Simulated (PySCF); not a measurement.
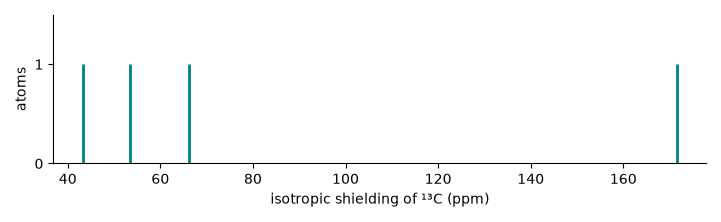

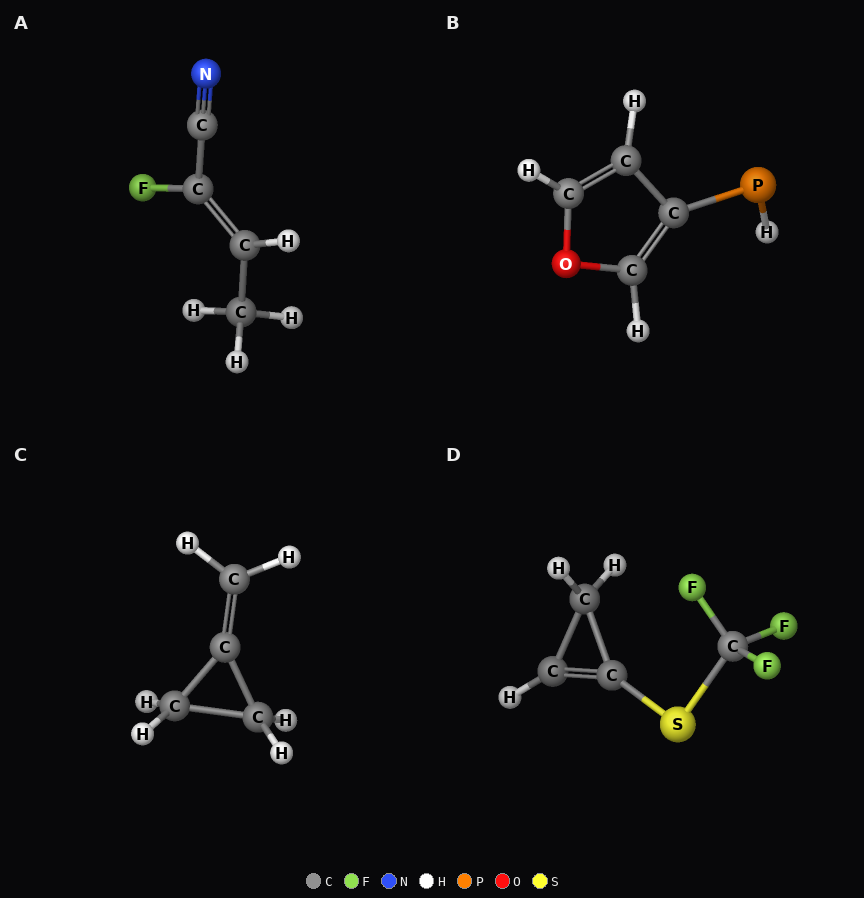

The sticks are computed shieldings of one of the molecules, for one fixed geometry (PBE0-D3(BJ)/def2-SVP) with near-equal lines merged to their mean. Low shielding means a high chemical shift. Method: GIAO PBE0/pcSseg-1 NMR shielding, non-relativistic, gas phase (PySCF 2.14.0).

### Which molecule gives this pattern?

A, `C/C=C(\F)C#N`. Its 4 C atoms give lines at 43.3, 53.4, 66.3, 171.5 ppm.

Run times: 4 timed runs behind this (PBE0/pcSseg-1 NMR shielding; inputs of 10 to 11 atoms) took 3.8 to 23 s of wall time each, on one thread of Arm Neoverse V1 or Arm Neoverse V2 (where recorded). Some hosts were shared with other jobs.
